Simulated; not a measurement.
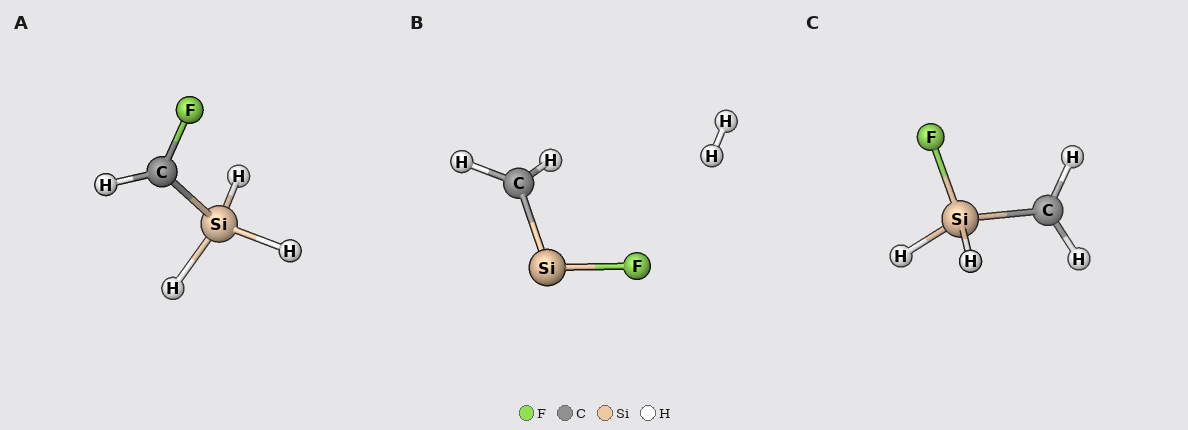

3 stationary structures of one formula. State: neutral, doublet. Geometries: PBE0-D4/def2-TZVP. Electronic energies: ωB97M-V/def2-TZVPP, without zero-point energy. No frequency run is at hand to confirm each as a minimum. Each is one conformer, not always the lowest.

Question: Which is lowest in energy, and by how much?

Answer: C is lowest; B lies 43.5 kcal/mol above it (C1), A lies 51.5 kcal/mol above it (Cs).

Timing: 3 timed runs behind this (wB97M-V/def2-TZVPP; inputs of 7 atoms) needed 11 to 17 s of wall time each, on 2 threads of Arm Neoverse V1. The hosts were shared, and the program was a development build.
